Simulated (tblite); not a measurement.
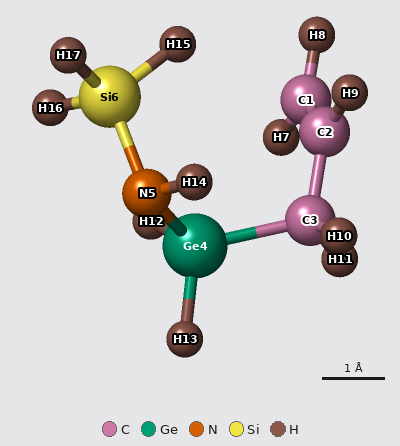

**Figure 1.** The input geometry (ball-and-stick view, seen at a tilt; atoms are numbered from 1 in the order of the input). Sticks mark near contacts.

C$_{3}$H$_{11}$GeNSi: geometry relaxation

System: C$_{3}$H$_{11}$GeNSi, SMILES C=C[CH2][GeH2][NH][SiH3].
Method: GFN2-xTB geometry optimisation, gas phase (tblite 0.8.0).

Input file
```
{"job": {"xc": "GFN2-xTB", "basis": "xTB", "kind": "relax"}, "charge": 0, "multiplicity": 1}
C     -1.646300     1.546700     0.157300
C     -0.762000     1.306700    -0.809600
C     -0.733200    -0.000800    -1.545300
Ge    -0.149700    -1.451300    -0.407300
N      1.639300    -1.222600     0.088600
Si     1.676500    -0.306500     1.617700
H     -2.397000     0.809800     0.429000
H     -1.641600     2.507900     0.679900
H     -0.031200     2.067500    -1.061200
H     -0.045200     0.078300    -2.401000
H     -1.759100    -0.224000    -1.944100
H     -1.058500    -1.557000     0.858400
H     -0.282500    -2.781700    -1.182900
H      2.079500    -0.613300    -0.650600
H      1.105200     1.042700     1.432400
H      0.920900    -1.029300     2.664000
H      3.077900    -0.161300     2.064800
```

The first line tells a small driver script what to run in tblite; the rest is the geometry in Å.

Machine: 1 CPU thread, shared host.

Launched with:
```bash
OMP_NUM_THREADS=1 python <driver script> task.json out
```

Output
```
step      E/eV     max force
  0    -505.53786    1.480
  1    -505.64581    0.985
  2    -505.69167    0.893
  3    -505.71788    0.516
  4    -505.74465    0.495
  5    -505.77389    0.456
  6    -505.79123    0.477
  7    -505.81210    0.475
  8    -505.82859    0.351
  9    -505.84435    0.280
 10    -505.85705    0.331
 11    -505.86983    0.339
 12    -505.88288    0.352
 13    -505.89354    0.252
 14    -505.90044    0.173
 15    -505.90514    0.176
 16    -505.90900    0.177
 17    -505.91239    0.187
 18    -505.91574    0.163
 19    -505.91914    0.155
 20    -505.92232    0.171
 21    -505.92619    0.169
 22    -505.92947    0.145
 23    -505.93207    0.139
 24    -505.93438    0.144
 25    -505.93684    0.123
 26    -505.93927    0.142
 27    -505.94143    0.127
 28    -505.94341    0.094
 29    -505.94531    0.118
 30    -505.94686    0.095
 31    -505.94786    0.070
 32    -505.94849    0.052
 33    -505.94904    0.073
 34    -505.94961    0.062
 35    -505.95007    0.067
 36    -505.95046    0.052
 37    -505.95093    0.049
 38    -505.95162    0.056
 39    -505.95240    0.054
 40    -505.95300    0.065
 41    -505.95346    0.047
 42    -505.95396    0.062
 43    -505.95464    0.086
 44    -505.95550    0.081
 45    -505.95635    0.074
 46    -505.95712    0.081
 47    -505.95801    0.104
 48    -505.95931    0.155
 49    -505.96098    0.166
 50    -505.96269    0.111
 51    -505.96405    0.096
 52    -505.96500    0.064
 53    -505.96594    0.099
 54    -505.96695    0.095
 55    -505.96774    0.057
 56    -505.96824    0.053
 57    -505.96867    0.057
 58    -505.96914    0.076
 59    -505.96961    0.056
 60    -505.97000    0.041
 61    -505.97023    0.044
 62    -505.97053    0.044
 63    -505.97084    0.042
 64    -505.97117    0.049
 65    -505.97151    0.063
 66    -505.97190    0.061
 67    -505.97235    0.062
 68    -505.97287    0.056
 69    -505.97344    0.063
 70    -505.97403    0.072
 71    -505.97462    0.049
 72    -505.97507    0.047
 73    -505.97544    0.043
 74    -505.97581    0.047
 75    -505.97632    0.047
 76    -505.97684    0.057
 77    -505.97730    0.051
 78    -505.97756    0.029
 79    -505.97771    0.029
 80    -505.97784    0.037
 81    -505.97800    0.032
 82    -505.97817    0.027
 83    -505.97825    0.023
 84    -505.97830    0.017
 85    -505.97832    0.014
 86    -505.97835    0.014
 87    -505.97838    0.015
 88    -505.97842    0.020
 89    -505.97847    0.023
 90    -505.97852    0.017
 91    -505.97856    0.013
 92    -505.97859    0.012
 93    -505.97862    0.014
 94    -505.97866    0.018
 95    -505.97871    0.018
 96    -505.97877    0.017
 97    -505.97885    0.019
 98    -505.97895    0.022
 99    -505.97905    0.026
100    -505.97914    0.023
101    -505.97923    0.020
102    -505.97932    0.023
103    -505.97945    0.027
104    -505.97960    0.028
105    -505.97974    0.030
106    -505.97985    0.028
107    -505.97995    0.028
108    -505.98003    0.021
109    -505.98009    0.015
110    -505.98012    0.017
111    -505.98014    0.015
112    -505.98016    0.015
113    -505.98020    0.011
114    -505.98023    0.013
115    -505.98026    0.015
116    -505.98028    0.014
117    -505.98031    0.012
118    -505.98032    0.008
119    -505.98034    0.009
120    -505.98035    0.008
121    -505.98036    0.009
122    -505.98038    0.012
123    -505.98041    0.012
124    -505.98044    0.012
125    -505.98046    0.015
126    -505.98049    0.015
127    -505.98052    0.018
128    -505.98055    0.020
129    -505.98059    0.016
130    -505.98063    0.018
131    -505.98067    0.021
132    -505.98074    0.026
133    -505.98085    0.032
134    -505.98095    0.027
135    -505.98102    0.022
136    -505.98106    0.024
137    -505.98109    0.025
138    -505.98114    0.024
139    -505.98123    0.032
140    -505.98134    0.027
141    -505.98141    0.024
142    -505.98149    0.026
143    -505.98160    0.024
144    -505.98173    0.030
145    -505.98187    0.039
146    -505.98199    0.046
147    -505.98218    0.040
148    -505.98262    0.071
149    -505.98315    0.095
150    -505.98377    0.090
151    -505.98361    0.086
152    -505.98447    0.062
153    -505.98470    0.043
154    -505.98514    0.037
155    -505.98533    0.048
156    -505.98560    0.054
157    -505.98580    0.039
158    -505.98598    0.032
159    -505.98617    0.040
160    -505.98638    0.057
161    -505.98662    0.045
162    -505.98677    0.023
163    -505.98688    0.022
164    -505.98697    0.034
165    -505.98711    0.037
166    -505.98723    0.025
167    -505.98731    0.031
168    -505.98736    0.029
169    -505.98742    0.024
170    -505.98749    0.016
171    -505.98756    0.016
172    -505.98765    0.017
173    -505.98774    0.023
174    -505.98780    0.024
175    -505.98788    0.017
176    -505.98794    0.017
177    -505.98802    0.017
178    -505.98809    0.018
179    -505.98815    0.018
180    -505.98820    0.024
181    -505.98824    0.020
182    -505.98828    0.016
183    -505.98831    0.016
184    -505.98834    0.013
185    -505.98837    0.014
186    -505.98839    0.011
187    -505.98840    0.008
188    -505.98841    0.007
189    -505.98842    0.009
190    -505.98843    0.009
191    -505.98845    0.008
192    -505.98846    0.007
193    -505.98847    0.007
194    -505.98848    0.008
195    -505.98849    0.011
196    -505.98852    0.011
197    -505.98854    0.010
198    -505.98856    0.011
199    -505.98859    0.015
200    -505.98862    0.019
201    -505.98866    0.018
202    -505.98872    0.018
203    -505.98878    0.021
204    -505.98886    0.022
205    -505.98897    0.027
206    -505.98908    0.032
207    -505.98920    0.034
208    -505.98930    0.026
209    -505.98939    0.030
210    -505.98949    0.022
211    -505.98956    0.019
212    -505.98962    0.022
213    -505.98969    0.024
214    -505.98978    0.026
215    -505.98985    0.019
216    -505.98990    0.020
217    -505.98993    0.015
218    -505.98997    0.017
219    -505.99002    0.015
220    -505.99005    0.012
221    -505.99007    0.009
222    -505.99008    0.009
223    -505.99010    0.012
224    -505.99013    0.016
225    -505.99016    0.017
226    -505.99019    0.013
227    -505.99021    0.007
228    -505.99022    0.008
229    -505.99022    0.006
230    -505.99023    0.006
231    -505.99024    0.005
232    -505.99024    0.005
233    -505.99025    0.004
234    -505.99025    0.004
235    -505.99025    0.003
236    -505.99026    0.003
237    -505.99026    0.004
238    -505.99026    0.004
239    -505.99026    0.004
240    -505.99026    0.002
```

Trajectory as extended XYZ (Å, eV, eV/Å), 12 frames, from step=0 to step=240
```
17
Properties=species:S:1:pos:R:3:forces:R:3 step=0 energy=-505.53786
C    -1.6463    1.5467    0.1573    0.3350   0.3810  -0.2170
C    -0.7620    1.3067   -0.8096   -0.6050  -0.0890   0.4600
C    -0.7332   -0.0008   -1.5453   -0.6760   0.8860  -0.9060
Ge   -0.1497   -1.4513   -0.4073   -0.0960  -1.1550   0.5830
N     1.6393   -1.2226    0.0886   -0.1000   1.4740  -0.0910
Si    1.6765   -0.3065    1.6177    0.2980  -0.1610  -0.0500
H    -2.3970    0.8098    0.4290    0.1910   0.2780  -0.0280
H    -1.6416    2.5079    0.6799   -0.1420  -0.5500  -0.1710
H    -0.0312    2.0675   -1.0612   -0.0090  -0.1700  -0.0550
H    -0.0452    0.0783   -2.4010   -0.2780  -0.0690   0.0880
H    -1.7591   -0.2240   -1.9441    0.8610   0.1390   0.2800
H    -1.0585   -1.5570    0.8584    0.4410  -0.0230  -0.5110
H    -0.2825   -2.7817   -1.1829    0.1440   0.2220   0.1980
H     2.0795   -0.6133   -0.6506   -0.3650  -1.0140   0.9210
H     1.1052    1.0427    1.4324    0.0590  -0.1140   0.1060
H     0.9209   -1.0293    2.6640    0.1370   0.0810  -0.3390
H     3.0779   -0.1613    2.0648   -0.1960  -0.1180  -0.2690
17
Properties=species:S:1:pos:R:3:forces:R:3 step=21 energy=-505.92619
C    -1.6840    1.5778    0.1332    0.0360   0.0080   0.0320
C    -0.8154    1.3074   -0.8250   -0.0490  -0.0200  -0.1610
C    -0.8221    0.0468   -1.6174   -0.0170  -0.1660  -0.0210
Ge   -0.1897   -1.4640   -0.4669    0.0480   0.0590  -0.0420
N     1.4557   -1.0775    0.2019   -0.0020   0.0090   0.1320
Si    1.7097   -0.2226    1.6850    0.0090   0.0010   0.0520
H    -2.4650    0.8827    0.3985   -0.0200   0.0140  -0.0260
H    -1.6415    2.4974    0.6881   -0.0420   0.0430   0.0380
H    -0.0401    2.0187   -1.0736    0.0460   0.0330   0.0530
H    -0.1513    0.1104   -2.4780   -0.0940   0.0690   0.0260
H    -1.8249   -0.1817   -1.9847    0.0670   0.0130   0.0440
H    -1.0527   -1.6719    0.7388   -0.0510  -0.0060   0.0210
H    -0.0431   -2.7706   -1.2105   -0.0080  -0.0340  -0.0980
H     2.1976   -1.0021   -0.4760   -0.0130   0.0000  -0.0070
H     1.2231    1.1644    1.7175   -0.0060   0.0080  -0.0770
H     0.9754   -0.9804    2.7001    0.0560   0.0010   0.0060
H     3.1611   -0.2228    1.8592    0.0390  -0.0320   0.0290
17
Properties=species:S:1:pos:R:3:forces:R:3 step=43 energy=-505.95464
C    -1.7298    1.6193    0.0985   -0.0070  -0.0110   0.0090
C    -0.8353    1.3174   -0.8278   -0.0200   0.0260   0.0200
C    -0.8590    0.0518   -1.6110    0.0150   0.0280   0.0280
Ge   -0.1535   -1.4584   -0.5001   -0.0230  -0.0780   0.0290
N     1.4579   -1.1107    0.2701    0.0280  -0.0320  -0.0490
Si    1.7569   -0.2260    1.7287   -0.0150   0.0330  -0.0220
H    -2.5512    0.9537    0.3146   -0.0160   0.0200  -0.0050
H    -1.6859    2.5305    0.6706    0.0070  -0.0030  -0.0330
H    -0.0153    1.9960   -1.0284    0.0090  -0.0370   0.0110
H    -0.2704    0.1420   -2.5237    0.0240   0.0100  -0.0050
H    -1.8801   -0.2007   -1.8945   -0.0200  -0.0340   0.0100
H    -1.0816   -1.7545    0.6464    0.0190   0.0140  -0.0140
H     0.0485   -2.7224   -1.3206   -0.0030   0.0640  -0.0010
H     2.2260   -1.1079   -0.3841    0.0020  -0.0030   0.0200
H     1.2961    1.1669    1.6479   -0.0040   0.0040   0.0230
H     1.0595   -0.9229    2.8089   -0.0240   0.0080  -0.0210
H     3.2101   -0.2621    1.8946    0.0270  -0.0090   0.0000
17
Properties=species:S:1:pos:R:3:forces:R:3 step=65 energy=-505.97151
C    -1.8435    1.7307    0.0411    0.0070   0.0070   0.0180
C    -0.8591    1.3029   -0.7302    0.0060  -0.0240  -0.0050
C    -0.8876    0.0392   -1.5088   -0.0110  -0.0250  -0.0030
Ge   -0.0835   -1.5034   -0.5117    0.0210   0.0170   0.0010
N     1.5339   -1.1707    0.2546   -0.0310   0.0020   0.0260
Si    1.7856   -0.2247    1.6830    0.0120   0.0060   0.0040
H    -2.7635    1.1794    0.1452   -0.0200  -0.0190  -0.0210
H    -1.7722    2.6506    0.5950   -0.0010   0.0140   0.0160
H     0.0517    1.8820   -0.8103    0.0330   0.0000   0.0130
H    -0.3499    0.1586   -2.4508    0.0100   0.0000  -0.0050
H    -1.9153   -0.2434   -1.7381   -0.0180  -0.0010  -0.0120
H    -0.9661   -1.9178    0.6332   -0.0020  -0.0010  -0.0130
H     0.1372   -2.6753   -1.4478    0.0020   0.0080   0.0230
H     2.3303   -1.2291   -0.3585   -0.0050   0.0040  -0.0630
H     1.3942    1.1817    1.5223   -0.0080   0.0220   0.0040
H     0.9764   -0.8406    2.7333   -0.0020   0.0100   0.0110
H     3.2244   -0.3082    1.9386    0.0050  -0.0200   0.0060
17
Properties=species:S:1:pos:R:3:forces:R:3 step=87 energy=-505.97838
C    -1.8659    1.7374    0.0214   -0.0030   0.0030  -0.0010
C    -0.8533    1.2588   -0.6804    0.0000   0.0040   0.0020
C    -0.9029    0.0205   -1.4973    0.0000   0.0060  -0.0040
Ge   -0.0896   -1.5190   -0.5085   -0.0090  -0.0050  -0.0070
N     1.5268   -1.1381    0.2353    0.0130  -0.0050  -0.0060
Si    1.8028   -0.2055    1.6680    0.0000  -0.0040   0.0070
H    -2.8324    1.2595    0.0169   -0.0010  -0.0050   0.0010
H    -1.7740    2.6289    0.6180   -0.0080   0.0030  -0.0020
H     0.1052    1.7622   -0.6578    0.0010   0.0030  -0.0010
H    -0.3537    0.1571   -2.4308    0.0000  -0.0010  -0.0040
H    -1.9329   -0.2399   -1.7409   -0.0020  -0.0060  -0.0010
H    -0.9592   -1.9508    0.6383    0.0010   0.0020   0.0010
H     0.1609   -2.6902   -1.4361   -0.0050  -0.0010   0.0040
H     2.2969   -1.1456   -0.4157    0.0000   0.0000   0.0010
H     1.4865    1.2212    1.5089    0.0060   0.0100   0.0070
H     0.9469   -0.7793    2.7041   -0.0040   0.0010  -0.0010
H     3.2308   -0.3652    1.9466    0.0110  -0.0060   0.0040
17
Properties=species:S:1:pos:R:3:forces:R:3 step=109 energy=-505.98009
C    -1.9213    1.7501   -0.0122   -0.0090   0.0030   0.0060
C    -0.8842    1.2611   -0.6693    0.0030  -0.0080   0.0120
C    -0.9130    0.0210   -1.4843    0.0000   0.0110  -0.0050
Ge   -0.0772   -1.5076   -0.4993    0.0080  -0.0050  -0.0010
N     1.5496   -1.1224    0.2218   -0.0010  -0.0040   0.0060
Si    1.8489   -0.2234    1.6714    0.0020  -0.0050   0.0020
H    -2.8894    1.2780   -0.0578   -0.0110  -0.0030   0.0050
H    -1.8508    2.6418    0.5869    0.0040   0.0010  -0.0070
H     0.0777    1.7548   -0.6079    0.0060   0.0070   0.0000
H    -0.3663    0.1660   -2.4181    0.0060   0.0000  -0.0100
H    -1.9390   -0.2555   -1.7275    0.0020  -0.0020  -0.0080
H    -0.9292   -1.9359    0.6613   -0.0020  -0.0030   0.0070
H     0.1593   -2.6832   -1.4250    0.0010   0.0030   0.0030
H     2.3135   -1.1273   -0.4367   -0.0060   0.0020   0.0020
H     1.6379    1.2244    1.5179    0.0000  -0.0030  -0.0030
H     0.9229   -0.7487    2.6726    0.0030   0.0080  -0.0020
H     3.2536   -0.4811    1.9965   -0.0050  -0.0020  -0.0080
17
Properties=species:S:1:pos:R:3:forces:R:3 step=130 energy=-505.98063
C    -1.9492    1.7479   -0.0203   -0.0050   0.0030   0.0010
C    -0.8993    1.2625   -0.6598   -0.0070   0.0040  -0.0090
C    -0.9080    0.0260   -1.4812    0.0090  -0.0050   0.0000
Ge   -0.0790   -1.5063   -0.4936   -0.0100   0.0070   0.0020
N     1.5499   -1.1270    0.2249    0.0090  -0.0010   0.0010
Si    1.8701   -0.2285    1.6701   -0.0020   0.0050   0.0010
H    -2.9170    1.2768   -0.0802    0.0000  -0.0180  -0.0020
H    -1.8894    2.6400    0.5790    0.0040   0.0090   0.0040
H     0.0581    1.7638   -0.5842   -0.0030  -0.0130   0.0080
H    -0.3443    0.1791   -2.4040   -0.0040  -0.0020  -0.0030
H    -1.9273   -0.2575   -1.7455    0.0090   0.0150   0.0020
H    -0.9321   -1.9350    0.6667    0.0020   0.0020   0.0020
H     0.1551   -2.6821   -1.4196    0.0000   0.0030   0.0000
H     2.3086   -1.1285   -0.4398   -0.0020  -0.0090  -0.0020
H     1.7073    1.2242    1.5033    0.0010  -0.0010  -0.0050
H     0.9250   -0.7126    2.6731   -0.0050  -0.0020  -0.0030
H     3.2643   -0.5308    2.0012    0.0030   0.0030  -0.0010
17
Properties=species:S:1:pos:R:3:forces:R:3 step=152 energy=-505.98447
C    -2.0998    1.7030   -0.0441    0.0230  -0.0100  -0.0080
C    -0.9592    1.2696   -0.5519    0.0000  -0.0190  -0.0050
C    -0.8395    0.0903   -1.4454    0.0050  -0.0400   0.0140
Ge   -0.1002   -1.4932   -0.4640    0.0560   0.0260  -0.0050
N     1.5620   -1.2149    0.2340   -0.0430   0.0200   0.0240
Si    1.9628   -0.2141    1.5886    0.0320  -0.0010   0.0170
H    -3.0361    1.2262   -0.2851   -0.0250   0.0080   0.0180
H    -2.1451    2.5487    0.6196   -0.0100   0.0140   0.0040
H    -0.0294    1.7631   -0.2994    0.0050   0.0010   0.0040
H    -0.1750    0.3055   -2.2854    0.0010   0.0080   0.0170
H    -1.8155   -0.1854   -1.8451   -0.0010  -0.0050  -0.0080
H    -0.9566   -1.8740    0.7121   -0.0110   0.0140  -0.0260
H     0.0604   -2.6780   -1.3942   -0.0040   0.0010   0.0080
H     2.3213   -1.3503   -0.4151   -0.0040  -0.0170  -0.0290
H     2.0277    1.2178    1.2513   -0.0040  -0.0060   0.0000
H     0.9261   -0.4381    2.5932   -0.0050   0.0030  -0.0170
H     3.2889   -0.6641    2.0211   -0.0160   0.0030  -0.0060
17
Properties=species:S:1:pos:R:3:forces:R:3 step=174 energy=-505.98780
C    -2.1980    1.6538   -0.0461   -0.0050   0.0070  -0.0040
C    -1.0052    1.2526   -0.4500    0.0000   0.0090  -0.0040
C    -0.7743    0.1415   -1.4076    0.0000  -0.0010   0.0010
Ge   -0.1151   -1.4874   -0.4521   -0.0100  -0.0140  -0.0050
N     1.5518   -1.2831    0.2550    0.0120   0.0000  -0.0090
Si    2.0283   -0.1826    1.5030    0.0070   0.0080   0.0050
H    -3.1030    1.2020   -0.4209    0.0090   0.0040   0.0090
H    -2.3197    2.4549    0.6628   -0.0070  -0.0040   0.0050
H    -0.1138    1.7262   -0.0571   -0.0030  -0.0120  -0.0050
H    -0.0278    0.4272   -2.1516    0.0040  -0.0050  -0.0020
H    -1.6973   -0.1114   -1.9300   -0.0010  -0.0030   0.0060
H    -1.0160   -1.8285    0.7032    0.0010   0.0050   0.0000
H     0.0000   -2.6822   -1.3759    0.0040   0.0150  -0.0020
H     2.2988   -1.5630   -0.3619    0.0040   0.0050   0.0110
H     2.2434    1.1900    1.0096   -0.0080  -0.0220   0.0030
H     0.9467   -0.1953    2.4849    0.0030   0.0140  -0.0060
H     3.2942   -0.7027    2.0249   -0.0100  -0.0040  -0.0040
17
Properties=species:S:1:pos:R:3:forces:R:3 step=196 energy=-505.98852
C    -2.2193    1.6603   -0.0510    0.0040  -0.0050   0.0060
C    -1.0202    1.2420   -0.4168    0.0050  -0.0020  -0.0070
C    -0.7738    0.1459   -1.3880   -0.0030   0.0010  -0.0050
Ge   -0.1099   -1.4937   -0.4561   -0.0100   0.0030   0.0030
N     1.5552   -1.2932    0.2565    0.0020  -0.0010   0.0010
Si    2.0420   -0.1729    1.4824    0.0000  -0.0030   0.0060
H    -3.1171    1.2325   -0.4678   -0.0050   0.0040   0.0010
H    -2.3542    2.4480    0.6706    0.0010  -0.0030   0.0000
H    -0.1338    1.6862    0.0187    0.0020   0.0090   0.0010
H    -0.0213    0.4468   -2.1206    0.0000  -0.0010   0.0050
H    -1.6901   -0.1028   -1.9239    0.0000  -0.0030   0.0030
H    -1.0104   -1.8556    0.6936   -0.0030   0.0000  -0.0020
H     0.0106   -2.6698   -1.4007    0.0050  -0.0040  -0.0010
H     2.3043   -1.6033   -0.3425    0.0050  -0.0020  -0.0030
H     2.3126    1.1712    0.9446    0.0020   0.0070  -0.0020
H     0.9422   -0.1097    2.4416   -0.0030   0.0020  -0.0050
H     3.2763   -0.7197    2.0496   -0.0030  -0.0020   0.0000
17
Properties=species:S:1:pos:R:3:forces:R:3 step=218 energy=-505.98997
C    -2.1530    1.6483    0.0104   -0.0040  -0.0040  -0.0070
C    -0.9829    1.2349   -0.4451   -0.0040   0.0140   0.0030
C    -0.7995    0.1233   -1.4125    0.0040   0.0060   0.0090
Ge   -0.0978   -1.5048   -0.4884    0.0010  -0.0040  -0.0060
N     1.5526   -1.2624    0.2433   -0.0010   0.0010   0.0070
Si    1.9872   -0.1471    1.4933   -0.0050   0.0120  -0.0110
H    -3.0784    1.2074   -0.3254    0.0070  -0.0020   0.0020
H    -2.2371    2.4487    0.7261    0.0060  -0.0100  -0.0050
H    -0.0706    1.6980   -0.0895   -0.0030  -0.0050  -0.0030
H    -0.0859    0.4075   -2.1887    0.0010   0.0010  -0.0070
H    -1.7451   -0.1290   -1.8930   -0.0010   0.0020   0.0060
H    -1.0011   -1.8970    0.6488   -0.0030  -0.0030   0.0040
H     0.0665   -2.6724   -1.4373   -0.0020   0.0000  -0.0030
H     2.3204   -1.5599   -0.3384   -0.0040   0.0030   0.0050
H     2.3326    1.1819    0.9585   -0.0010  -0.0110   0.0070
H     0.8251   -0.0448    2.3720   -0.0010   0.0030  -0.0020
H     3.1600   -0.7203    2.1560    0.0110  -0.0040   0.0000
17
Properties=species:S:1:pos:R:3:forces:R:3 step=240 energy=-505.99026
C    -2.1405    1.6288    0.0315    0.0000   0.0010   0.0000
C    -0.9732    1.2404   -0.4516    0.0010   0.0000  -0.0010
C    -0.7925    0.1298   -1.4206   -0.0010   0.0010   0.0000
Ge   -0.1019   -1.5027   -0.4961    0.0000  -0.0020  -0.0010
N     1.5411   -1.2672    0.2539    0.0020   0.0000   0.0010
Si    1.9773   -0.1364    1.4892    0.0000   0.0000   0.0020
H    -3.0634    1.1672   -0.2819   -0.0010   0.0000  -0.0010
H    -2.2241    2.4272    0.7490    0.0000  -0.0010   0.0000
H    -0.0621    1.7211   -0.1178    0.0010   0.0010   0.0010
H    -0.0802    0.4117   -2.1988   -0.0020   0.0000   0.0010
H    -1.7403   -0.1205   -1.8978    0.0010   0.0010   0.0000
H    -1.0198   -1.8965    0.6296    0.0000   0.0020   0.0000
H     0.0679   -2.6676   -1.4475    0.0010  -0.0020  -0.0010
H     2.3124   -1.5842   -0.3124    0.0000   0.0000   0.0000
H     2.3471    1.1780    0.9371    0.0000   0.0010  -0.0010
H     0.8077   -0.0023    2.3535    0.0010   0.0000   0.0000
H     3.1375   -0.7150    2.1707   -0.0010   0.0000   0.0000
```

Results in brief

```tsv
quantity	value
outcome	converged
total energy	−505.9903 eV
wall time	3.1 s
peak memory	0.18 GiB
```

Hardware: one thread of Arm Neoverse N1. The machine was shared with other jobs.
